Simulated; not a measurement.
# Si_i (4-fold void) (+4) in a 96-atom cell of SiO2 (P4_2/mnm), part 2 of 2

How does the lattice of SiO2 (P4_2/mnm) respond to Si_i (4-fold void) at charge +4, and which states lie at the filling edge? The model is a cell of 96 host atoms with 1 Si put in.

Plane-wave PAW DFT, r2SCAN; relaxation and single points of a defect supercell at fixed charge in a uniform background.

So far. Step 2 (Relaxation, r2SCAN): Among the atoms that came to bonding distance: O24–Si97 1.81 Å (from 2.51); O69–Si97 1.81 Å (from 2.51).

## Step 3: Single point

Level of this step: plane-wave PAW DFT, r2SCAN; single point of a charged defect supercell on the structure relaxed with r2SCAN; PAW set soft_1.

Defect states can disperse in a cell of this size, so the energy is taken again at a 2×2×2 shifted mesh, on the relaxed structure. This run also reports how far each state near the gap is spread.

The sampling is now a 2×2×2 shifted mesh.

Input file qp4.point/input.yaml:

```yaml
crystal:
  checkpoint: "../qp4.relax.run"
  host: checkpoint
total_charge: 4
basis:
  ecutwfc: 500
  xc_grid: 2
hamiltonian:
  xc: r2scan
  pseudopotentials: { kind: paw, paw: { folder: soft_1 } }
kpoints:
  mp_grid: { grid: [2, 2, 2], shift: [0.5, 0.5, 0.5] }
scf:
  occupations: { method: fermi_dirac, width: 0.01 }
  max_iter: 80
output:
  forces: true
  eigenvalues: true
  charged_corrections:
    epsilon: [3.41, 3.41, 3.58]
    static_epsilon: [11.6, 11.6, 9.01]
    defect_position: [0.6875, 0.4375, 0.5625]
  eigenstates: { localisation: true }
  populations: true
checkpoint:
  read: "../qp4.relax.run"
  write: "../qp4.point.run"
  compress: false
  write_wavefunctions: false
  write_every: 100000
```

On the command line:

```sh
> dft run input.yaml --threads 8 --pin off --max-ram 22609MiB --backend cpu --events-out ev --progress --plain --runs-dir out
```

Numbers of over 12 decimals in the logs are rounded to 6 here.

The log of the run:

```text
[...]
crystal.checkpoint: the structure is that of <dir>, a `relax` run, at its step 8: its result, under r2scan at a charge of 4 e; 97 atoms read, 0 with a starting moment; crystal.structure_sha256 for this input is
[...]
Crystal: 97 atoms, lattice volume = 747.688 Å³
Basis set: ecut = 500 eV, 18959 PW (Γ), exchange–correlation on 150×150×180 points (8 copies of the dense FFT grid, shifted against one another)
Bands: 353, of which v1, the nominal top of the filled ones, is band 256 counted from 1 (255 counted from 0)
Symmetry: 1 space group operations
[...]
k-points: 4 of 8 (time reversal used)
[...]
SCF iter   5: F=-57633.930403 eV  HF=-57633.930403 eV  |F-HF|=3.36e-8  |Δ(HF+E_count)|=   1.30e-7  Δρ=3.38e-6  dr2=5.38e-8  dr2_τ=7.94e-9  ethr=1.95e-11  ⟨swp⟩=15.5  Hψ=8429  notcnv=0
SCF 1 converged in 5 iterations: F = -57633.930403 eV  dr2 = 5.38e-8
[...]
SCF converged after 5 iterations
Free energy (F): -57633.930403 eV
[...]
Internal energy: -57633.930403 eV  (E = F + TS)
E sigma→0 (E₀):  -57633.930403 eV
Fermi energy:    13.475688 eV
[...]
--- Forces (eV/Å), atoms counted from 1 ---
  atom   1  Si    -0.00006927    -0.00052640     0.00510570
  atom   2  Si    -0.00488335     0.00297119    -0.00375501
  [... 21 atoms left out ...]
  atom  24  O     -0.02460064     0.01241493    -0.01558220
  [... 27 atoms left out ...]
  atom  52  Si     0.00077525    -0.00025975    -0.00539928
  [... 15 atoms left out ...]
  atom  68  O      0.02438913     0.02409832     0.00664038
  atom  69  O      0.02367304    -0.01546967    -0.00677193
  atom  70  O      0.02721743    -0.02465883     0.01666142
  [... 7 atoms left out ...]
  atom  78  O     -0.01709734    -0.03009814    -0.00413544
  [... 4 atoms left out ...]
  atom  83  O     -0.02439508     0.02700192     0.00911506
  [... 3 atoms left out ...]
  atom  87  Si    -0.00175351    -0.00054801    -0.00387682
  [... 1 atom left out ...]
  atom  89  O     -0.02572420    -0.02254519     0.00119225
  [... 7 atoms left out ...]
  atom  97  Si     0.00120986    -0.00293881    -0.01172074
  max |Σ_I F_I| component: 1.81e-3 eV/Å
[...]
F Makov-Payne    = n/a  (the rows are of the electrons' constant alone; dft place-levels tells what screens the charge)
[...]
--- Band table (eV) ---
[...]
[... further k-points left out ...]
--- Löwdin populations: 97 sites ---
  site symbol       q [e]
     0     Si      2.3169
     1     Si      2.3084
  [... 21 atoms left out ...]
    23      O      6.6950
  [... 27 atoms left out ...]
    51     Si      2.3026
  [... 15 atoms left out ...]
    67      O      6.6731
    68      O      6.6950
    69      O      6.6949
  [... 7 atoms left out ...]
    77      O      6.7201
  [... 4 atoms left out ...]
    82      O      6.6949
  [... 3 atoms left out ...]
    86     Si      2.3025
  [... 1 atom left out ...]
    88      O      6.6732
  [... 7 atoms left out ...]
    96     Si      2.3473
  spilling = 0.011900 (of n_electrons = 512.000000)
```

The job ended after 77 s (8 threads of Arm Neoverse V2, shared host; peak memory 6.1 GiB).

Under r2SCAN at a 2×2×2 shifted mesh the largest force component on this structure is 0.03 eV/Å.

States next to the filling edge at the first k-point, on the run's own zero (eigenstates.tsv). The participation number counts the atoms that a state is spread over, of 97; bands count from 0.

```
spin  band  energy (eV)  occupation  participation  largest share on  share
both   250        9.388        2.00           39.8               O41   0.05
both   251        9.421        2.00           33.9               O20   0.08
both   252        9.500        2.00           32.2               O12   0.06
both   253        9.552        2.00           32.9               O60   0.06
both   254        9.695        2.00           44.9               O17   0.05
both   255       10.215        2.00           52.3                O5   0.03
both   256       16.736        0.00           45.8              Si62   0.06
both   257       17.564        0.00           36.5              Si97   0.07
both   258       17.780        0.00           25.5              Si62   0.10
both   259       18.063        0.00           29.4              Si14   0.09
both   260       18.188        0.00           54.9              Si62   0.06
```

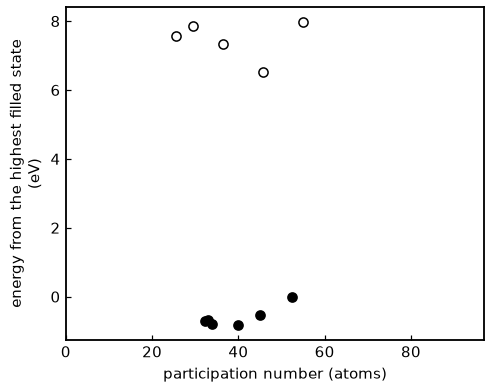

States next to the filling edge at the first k-point: energy against spread. Filled marks are occupied, open marks empty.

Under r2SCAN at the first k-point of a 2×2×2 shifted mesh, the highest filled state is spread over 52 of 97 atoms, and the lowest empty one, 6.52 eV above it, is spread over 46 of 97 atoms.

Löwdin populations of the atoms near the centre, and their excess over far atoms of the same element, which can also hold differences between inequivalent host sites (the log counts sites from 0):

| atom | distance from the centre (Å) | electrons | excess |
| --- | --- | --- | --- |
| Si97 | 0.67 | 2.347 | 0.035 |
| O70 | 1.46 | 6.695 | -0.024 |
| O83 | 1.46 | 6.695 | -0.024 |
| O89 | 1.78 | 6.673 | -0.045 |
| O68 | 1.79 | 6.673 | -0.045 |
| O69 | 2.30 | 6.695 | -0.023 |
| O24 | 2.30 | 6.695 | -0.023 |
| Si87 | 2.42 | 2.303 | -0.010 |

## Step 4: Summary of results

```
charge                                                                 : +4
total moment                                                           : none, the run has no spin polarisation
energy gained in the first finished relaxation of this state as set up : 17.34 eV, from the start as set up
largest displacement from the places given at the start                : 0.66 Å
neighbours of Si97                                                     : O 1.65, O 1.65, O 1.81, O 1.81, O 1.81, O 1.81 Å
highest filled state at the first k-point                              : spread over 52 of 97 atoms
lowest empty state at the first k-point                                : 6.52 eV above it, spread over 46 of 97 atoms
```

At charge +4 the cell relaxes by 17.34 eV from its start (a figure that depends in part on that start) in its first finished relaxation; after the last one (r2SCAN) atoms stand up to 0.66 Å from the places given at the start; at the first k-point the highest filled state is spread over 52 of 97 atoms and the lowest empty one lies 6.52 eV above it. The energy fell by 17.343 eV from the randomly displaced start; against the sites as typed, Si97 ends farthest off, by 0.66 Å, once the mean shift is taken out. Si97 ends 0.67 Å from where it was put, so the defect's name tells the start alone. Keep in mind: r2SCAN makes the gap too small and tends to spread out bound carriers.

[Logs are printed without paths, hosts, clocks, repeated set-up lines and the standing remarks that a program may print on its own settings, such as how far it seeks lower states.]

[Hosts, paths, dates, database ids (printed as entryN), source tags and the programs' standing remarks are cut or masked in the printed files.]

[A defect's name tells the site on which it was built; relaxed atoms can leave that site.]

[For some hosts the program warned that the k-mesh of the response run may be too coarse for force constants and the static dielectric constant; such warnings are not shown here.]
